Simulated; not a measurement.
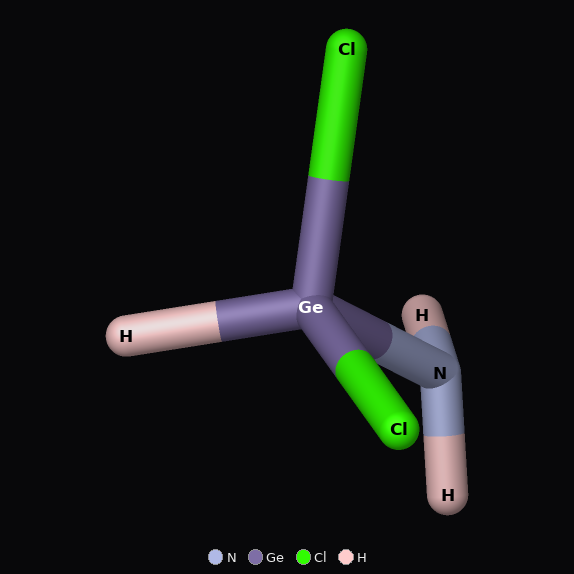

The picture shows the input geometry.

Input file:

```yaml
crystal:
  periodic: [false, false, false]
  atoms:
    - {symbol: N, position_ang: [-0.722974, 0.919398, 0.109114]}
    - {symbol: Ge, position_ang: [0.400297, -0.488136, -0.068618]}
    - {symbol: Cl, position_ang: [0.183331, -1.645917, 1.715652]}
    - {symbol: Cl, position_ang: [-0.293912, -1.587094, -1.766116]}
    - {symbol: H, position_ang: [-0.592847, 1.476659, 0.941085]}
    - {symbol: H, position_ang: [-0.814428, 1.508494, -0.705913]}
    - {symbol: H, position_ang: [1.901833, -0.251404, -0.270804]}
basis:
  gaussian: {orbitals: "6-31G*"}
hamiltonian: {xc: {name: revPBE}}
md: {timestep: 0.5 fs, n_steps: 20, ensemble: nve, temperature: 1500, initial_velocities: maxwell_boltzmann, seed: 833}
```

Command:

```sh
dft run in.yaml --threads 4 --pin off --events-out ev --progress --plain --max-ram 10444MiB
```

Output (its end):

```
mean field -83086.67482067 eV, -3053.3789814886 hartree, gradient 9.5e-6 eV, S^2 0.000000; 1 other end points of the search recorded, 0 dependent functions left out
the calculation of the forces begins
reference -83086.67486404 eV, -3053.3789830827 hartree; 38, 38 occupied and 56, 56 virtual orbitals, 1129 factors
md step    20: t =    10.00 fs  T =  1212.1 K  F+E_penalty+E_count = -83086.67482067 eV  E_kin = 0.783378 eV  conserved = -83085.89144295 eV  (29 SCF iters)
Total energy: -83086.67486404 eV, -3053.3789830827 hartree
Atom 0 at    -0.698766     0.964422     0.201585 Å, force     0.334991    -0.831526     0.216154 eV/Å
Atom 1 at     0.378590    -0.495436    -0.097484 Å, force     0.488435    -0.305079     1.136618 eV/Å
Atom 2 at     0.198067    -1.637241     1.809319 Å, force    -0.335723    -0.115893    -0.188452 eV/Å
Atom 3 at    -0.272807    -1.591188    -1.846702 Å, force    -0.124775     0.013928    -0.071020 eV/Å
Atom 4 at    -0.275284     1.644553     0.819511 Å, force     0.092261     0.417210     0.189846 eV/Å
Atom 5 at    -1.209730     1.372068    -0.560306 Å, force    -0.200969     0.341975    -0.668416 eV/Å
Atom 6 at     1.946743    -0.543671     0.040042 Å, force    -0.254221     0.479386    -0.614730 eV/Å
Dipole moment:     0.134331     0.751649    -0.259314 e Å
```

The calculation finished and met its thresholds.

The calculation behind this (7 atoms in its input) took 15 s on 4 threads of Intel Xeon Platinum 8375C. The host was shared, so the time is rough. The program was a development build.
